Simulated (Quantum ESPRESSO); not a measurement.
# Band extrema and thermoelectric coefficients of LaScSe3 (invented, perovskite type), part 5 of 6

Wanted: the gap, valleys, effective masses and constant-relaxation-time transport of LaScSe3 (invented, perovskite type).

Quantum ESPRESSO 7.5; DFT PBE, scalar-relativistic, plane waves, GBRV ultrasoft pseudopotentials.

So far, gap on the ground-state mesh (eV): step 2 (a first look on a coarse mesh) 0.666; step 3 (relaxing the structure) 0.727. The relaxed cell has a = 5.117 Å (conventional setting).

## Step 6: Bands along a path

The levels are followed along a path through the zone.

A path through the symmetry points, for the eye.

bands.in

```
 &control
  verbosity = 'high'
    calculation='bands',
    prefix='x',
    outdir='./tmp',
    pseudo_dir='./pseudo',
 /
 &system
  nbnd = 31
    ibrav=0,
    nat=5,
    ntyp=3,
    ecutwfc=40.0,
    ecutrho=240.0,
    occupations='fixed',
 /
 &electrons
  diago_full_acc = .true.
  diago_thr_init = 1.0d-9
    conv_thr=1.0d-12,
    mixing_beta=0.7,
    electron_maxstep=100,
 /
ATOMIC_SPECIES
 La    138.9055  La.upf
 Sc     44.9559  Sc.upf
 Se     78.9710  Se.upf
CELL_PARAMETERS angstrom
     5.116655053    0.000000000    0.000000000
     0.000000000    5.116655053    0.000000000
     0.000000000    0.000000000    5.116655053
ATOMIC_POSITIONS crystal
 La     0.000000000   0.000000000   0.000000000
 Sc     0.500000000   0.500000000   0.500000000
 Se     0.500000000   0.500000000   0.000000000
 Se     0.500000000   0.000000000   0.500000000
 Se     0.000000000   0.500000000   0.500000000
K_POINTS crystal
 50
   0.000000000  0.000000000  0.000000000 1
   0.000000000  0.062500000  0.000000000 1
   0.000000000  0.125000000  0.000000000 1
   0.000000000  0.187500000  0.000000000 1
   0.000000000  0.250000000  0.000000000 1
   0.000000000  0.312500000  0.000000000 1
   0.000000000  0.375000000  0.000000000 1
   0.000000000  0.437500000  0.000000000 1
      [... 42 more points cut here ...]
```

Started as:

```sh
$ OMP_NUM_THREADS=1 mpirun -n 4 pw.x -nk 4 -in bands.in > bands.out
```

The log of the run:

```text
[banner, memory and clock lines left out]
Program PWSCF v.7.5

     Atomic positions and unit cell read from directory:
     ./tmp/x.save/

     Message from routine setup:
     using ibrav=0 with symmetry is DISCOURAGED, use correct ibrav instead

     G-vector sticks info

     bravais-lattice index     =            0
     lattice parameter (alat)  =       9.6691  a.u.
     unit-cell volume          =     903.9721 (a.u.)^3
     number of atoms/cell      =            5
     number of atomic types    =            3
     number of electrons       =        40.00
     number of Kohn-Sham states=           31
     kinetic-energy cutoff     =      40.0000  Ry
     charge density cutoff     =     240.0000  Ry
     Exchange-correlation= SLA  PW   PBE  PBE
                           (   1   4   3   4   0   0   0)

     celldm(1)=   9.669077  celldm(2)=   0.000000  celldm(3)=   0.000000
     celldm(4)=   0.000000  celldm(5)=   0.000000  celldm(6)=   0.000000

     crystal axes: (cart. coord. in units of alat)
               a(1) = (   1.000000   0.000000   0.000000 )
               a(2) = (   0.000000   1.000000   0.000000 )
               a(3) = (   0.000000   0.000000   1.000000 )

     reciprocal axes: (cart. coord. in units 2 pi/alat)
               b(1) = (  1.000000  0.000000  0.000000 )
               b(2) = (  0.000000  1.000000  0.000000 )
               b(3) = (  0.000000  0.000000  1.000000 )

     PseudoPot. # 1 for La read from file:
     ./pseudo/La.upf
     Pseudo is Ultrasoft + core correction, Zval = 11.0
     Using radial grid of  995 points,  8 beta functions with:
                l(1) =   0
                l(2) =   0
                l(3) =   1
                l(4) =   1
                l(5) =   2
                l(6) =   2
                l(7) =   3
                l(8) =   3
     Q(r) pseudized with  8 coefficients,  rinner =    1.700   1.700   1.700
                                                       1.700   1.700   1.700
                                                       1.700

     PseudoPot. # 2 for Sc read from file:
     ./pseudo/Sc.upf
     Pseudo is Ultrasoft + core correction, Zval = 11.0
     Using radial grid of  849 points,  6 beta functions with:
                l(1) =   0
                l(2) =   0
                l(3) =   1
                l(4) =   1
                l(5) =   2
                l(6) =   2
     Q(r) pseudized with  6 coefficients,  rinner =    1.200   1.200   1.200
                                                       1.200   1.200

     PseudoPot. # 3 for Se read from file:
     ./pseudo/Se.upf
     Pseudo is Ultrasoft + core correction, Zval =  6.0
     Using radial grid of  877 points,  6 beta functions with:
                l(1) =   0
                l(2) =   0
                l(3) =   1
                l(4) =   1
                l(5) =   2
                l(6) =   2
     Q(r) pseudized with  8 coefficients,  rinner =    1.300   1.300   1.300
                                                       1.300   1.300

     atomic species   valence    mass     pseudopotential
     La               11.00   138.90550     La( 1.00)
     Sc               11.00    44.95590     Sc( 1.00)
     Se                6.00    78.97100     Se( 1.00)

     48 Sym. Ops., with inversion, found

   Cartesian axes

     site n.     atom                  positions (alat units)
         1        La     tau(   1) = (   0.0000000   0.0000000   0.0000000  )
         2        Sc     tau(   2) = (   0.5000000   0.5000000   0.5000000  )
         3        Se     tau(   3) = (   0.5000000   0.5000000   0.0000000  )
         4        Se     tau(   4) = (   0.5000000   0.0000000   0.5000000  )
         5        Se     tau(   5) = (   0.0000000   0.5000000   0.5000000  )

   Crystallographic axes

     site n.     atom                  positions (cryst. coord.)
         1        La     tau(   1) = (  0.0000000  0.0000000  0.0000000  )
         2        Sc     tau(   2) = (  0.5000000  0.5000000  0.5000000  )
         3        Se     tau(   3) = (  0.5000000  0.5000000  0.0000000  )
         4        Se     tau(   4) = (  0.5000000  0.0000000  0.5000000  )
         5        Se     tau(   5) = (  0.0000000  0.5000000  0.5000000  )

     number of k points=    50
                       cart. coord. in units 2pi/alat
        k(    1) = (   0.0000000   0.0000000   0.0000000), wk =   0.0400000
        k(    2) = (   0.0000000   0.0625000   0.0000000), wk =   0.0400000
        k(    3) = (   0.0000000   0.1250000   0.0000000), wk =   0.0400000
        k(    4) = (   0.0000000   0.1875000   0.0000000), wk =   0.0400000
        k(    5) = (   0.0000000   0.2500000   0.0000000), wk =   0.0400000
        k(    6) = (   0.0000000   0.3125000   0.0000000), wk =   0.0400000
        [...]

                       cryst. coord.
        k(    1) = (   0.0000000   0.0000000   0.0000000), wk =   0.0400000
        k(    2) = (   0.0000000   0.0625000   0.0000000), wk =   0.0400000
        k(    3) = (   0.0000000   0.1250000   0.0000000), wk =   0.0400000
        k(    4) = (   0.0000000   0.1875000   0.0000000), wk =   0.0400000
        k(    5) = (   0.0000000   0.2500000   0.0000000), wk =   0.0400000
        k(    6) = (   0.0000000   0.3125000   0.0000000), wk =   0.0400000
        [...]

     Dense  grid:    56667 G-vectors     FFT dimensions: (  48,  48,  48)

     Smooth grid:    31031 G-vectors     FFT dimensions: (  40,  40,  40)

     Dynamical RAM for                 wfc:       1.83 MB

     Dynamical RAM for     wfc (w. buffer):       1.83 MB

     Dynamical RAM for           str. fact:       2.59 MB

     Dynamical RAM for           local pot:       0.00 MB

     Dynamical RAM for          nlocal pot:       6.13 MB

     Dynamical RAM for                qrad:       8.96 MB

     Dynamical RAM for          rho,v,vnew:       5.13 MB

     Dynamical RAM for           G-vectors:       3.48 MB

     Dynamical RAM for          h,s,v(r/c):       0.18 MB

     Dynamical RAM for          <psi|beta>:       0.05 MB

     Dynamical RAM for                 psi:       3.65 MB

     Dynamical RAM for                hpsi:       3.65 MB

     Dynamical RAM for                spsi:       3.65 MB

     Dynamical RAM for      wfcinit/wfcrot:       3.68 MB

     Dynamical RAM for           addusdens:     121.26 MB

     The potential is recalculated from file :
     ./tmp/x.save/charge-density

     negative rho (up, down):  4.524E-02 0.000E+00
     Starting wfcs are   45 randomized atomic wfcs

     Band Structure Calculation
     Davidson diagonalization with overlap

     Computing kpt #:     1  of    13 on this pool

     Computing kpt #:     2  of    13 on this pool
     c_bands:  1 eigenvalues not converged

     Computing kpt #:     3  of    13 on this pool

     Computing kpt #:     4  of    13 on this pool

     Computing kpt #:     5  of    13 on this pool

     Computing kpt #:     6  of    13 on this pool

     Computing kpt #:     7  of    13 on this pool

     Computing kpt #:     8  of    13 on this pool

     Computing kpt #:     9  of    13 on this pool
     c_bands:  1 eigenvalues not converged

     Computing kpt #:    10  of    13 on this pool

     Computing kpt #:    11  of    13 on this pool

     Computing kpt #:    12  of    13 on this pool

     Computing kpt #:    13  of    13 on this pool

     ethr =  1.00E-09,  avg # of iterations = 67.5

     End of band structure calculation

          k = 0.0000 0.0000 0.0000 (  3887 PWs)   bands (ev):

   -41.1269 -26.0525 -19.8166 -19.8166 -19.8166  -9.5371  -9.5371  -9.5371
    -5.0759  -3.8127  -3.8127   4.5387   4.5387   4.5387   6.6929   6.6929
     6.6929   7.8936   7.8936   7.8936   8.7497   8.7497   8.7497   8.8458
     8.8458   9.0932   9.1638   9.1638   9.1638   9.3053   9.3053

          k = 0.0000 0.0625 0.0000 (  3863 PWs)   bands (ev):

   -41.1269 -26.0524 -19.8169 -19.8166 -19.8166  -9.5394  -9.5369  -9.5369
    -5.0617  -3.8164  -3.8114   4.5242   4.5435   4.5435   6.6312   6.6390
     6.6390   7.7484   7.8504   7.8504   8.7577   8.8295   8.8295   8.8661
     8.8943   9.0979   9.1636   9.1636   9.1698   9.3306   9.3306

          k = 0.0000 0.1250 0.0000 (  3843 PWs)   bands (ev):

   -41.1269 -26.0523 -19.8177 -19.8165 -19.8165  -9.5458  -9.5364  -9.5364
    -5.0203  -3.8282  -3.8079   4.4873   4.5577   4.5577   6.4748   6.4982
     6.4982   7.3887   7.7552   7.7552   8.7801   8.9168   8.9753   8.9753
     8.9802   9.1131   9.1645   9.1645   9.2015   9.4481   9.4481

          k = 0.0000 0.1875 0.0000 (  3847 PWs)   bands (ev):

   -41.1270 -26.0522 -19.8189 -19.8164 -19.8164  -9.5553  -9.5357  -9.5357
    -4.9548  -3.8495  -3.8027   4.4451   4.5806   4.5806   6.2778   6.3128
     6.3128   6.9351   7.6479   7.6479   8.8120   8.9697   9.0328   9.0530
     9.0530   9.1430   9.1675   9.1675   9.2853   9.7184   9.7184

     [... levels at further points cut ...]
          k = 0.5000 0.5000 0.0000 (  3900 PWs)   bands (ev):

   -41.1271 -26.0506 -19.8238 -19.8238 -19.8158  -9.5776  -9.5776  -9.5279
    -4.2685  -3.9283  -3.9283   3.6531   3.8295   5.2686   5.2686   5.3818
     5.8571   5.9994   5.9994   7.9018   9.0464   9.0464   9.0761   9.1118
     9.1305   9.1305   9.1313   9.8769  10.1497  10.7650  10.7650

     XML data file, pseudopotentials, collected wavefunctions
```

The job ended after 28 s (4 MPI ranks of Intel Xeon Platinum 8488C (Sapphire Rapids), shared host; peak memory 0.19 GiB).

The electronic bands at the labelled points (eV, zero at the Fermi or highest occupied level of the dense run; v1 is the highest filled band, c1 the lowest empty one):

```csv
point,v4,v3,v2,v1,c1,c2,c3,c4
Γ,-1.33,-0.13,-0.13,-0.13,0.73,0.73,0.73,0.82
X,-2.35,-2.35,-0.69,-0.69,0.88,1.01,1.05,1.06
M,-2.17,-2.02,-2.02,-0.12,1.02,1.02,1.05,1.09
Γ,-1.33,-0.13,-0.13,-0.13,0.73,0.73,0.73,0.82
R,-2.62,0.00,0.00,0.00,1.04,1.04,1.04,1.12
X,-2.35,-2.35,-0.69,-0.69,0.88,1.01,1.05,1.06
jump to R,-2.62,0.00,0.00,0.00,1.04,1.04,1.04,1.12
M,-2.17,-2.02,-2.02,-0.12,1.02,1.02,1.05,1.09
```

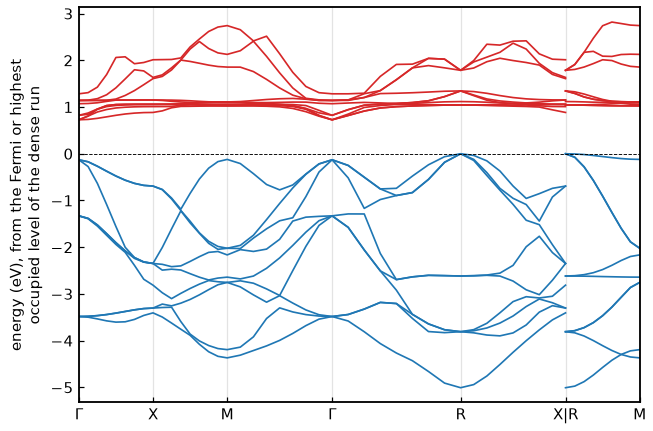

Electronic bands along the path; lines of filled and empty bands in two colours.

On this path the gap is indirect, 0.73 eV, with the valence top at R and the conduction bottom at Γ. The least direct gap is 0.86 eV.

[end of part 5 of 6]

[Launcher and loader lines and one remark on files are left out of these logs.]

[Logs are printed without paths, hosts, clocks, repeated set-up lines and the standing remarks that a program may print on its own settings, such as how far it seeks lower states.]

[Hosts, paths, dates, database ids (printed as entryN), source tags and the programs' standing remarks are cut or masked in the printed files.]
